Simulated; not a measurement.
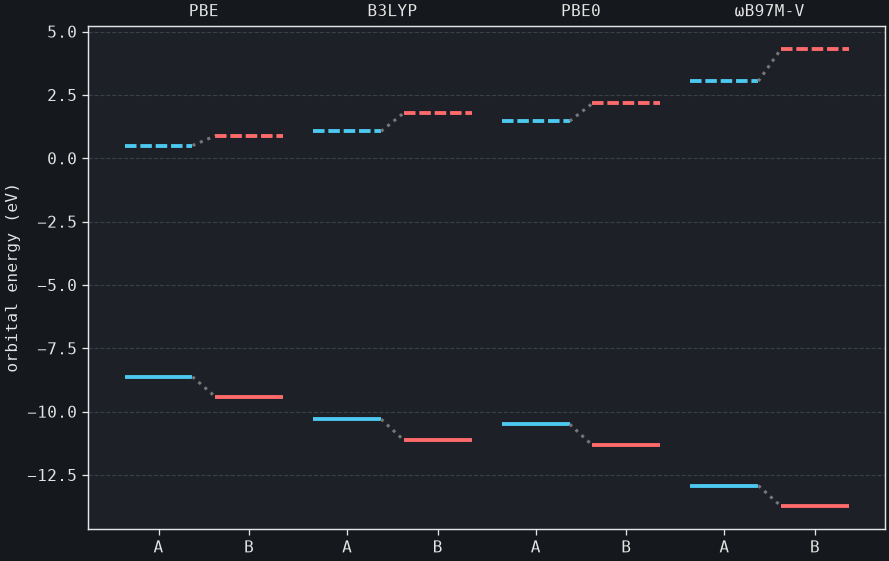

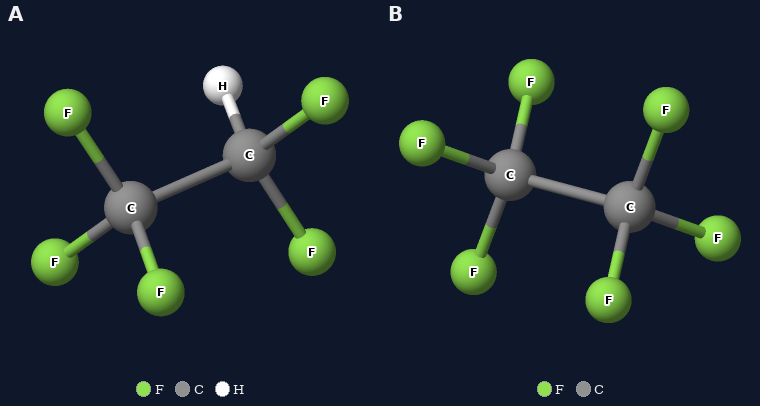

One change: A, C₂HF₅ (SMILES FC(F)C(F)(F)F), becomes B, C₂F₆ (SMILES FC(F)(F)C(F)(F)F). H on C is replaced by F. HOMO (solid) and LUMO (dashed) computed in def2-TZVPP at PBE0-D4/def2-TZVP geometries, both minima by their frequencies, gas phase. Empty levels above zero depend strongly on the basis.

What does the change do to HOMO and LUMO?

Answer. PBE: the HOMO falls by 0.78 eV, the LUMO rises by 0.38 eV, and the separation goes from 9.13 to 10.29 eV. B3LYP: the HOMO falls by 0.83 eV, the LUMO rises by 0.72 eV, and the separation goes from 11.37 to 12.91 eV. PBE0: the HOMO falls by 0.83 eV, the LUMO rises by 0.69 eV, and the separation goes from 11.96 to 13.49 eV. ωB97M-V: the HOMO falls by 0.81 eV, the LUMO rises by 1.27 eV, and the separation goes from 15.96 to 18.04 eV.

Do the functionals agree on the effect?

Answer. They agree on the direction for both levels; the HOMO shift lies between −0.83 and −0.78 eV and the LUMO shift between 0.38 and 1.27 eV, while the separations themselves differ by up to 7.8 eV between functionals.
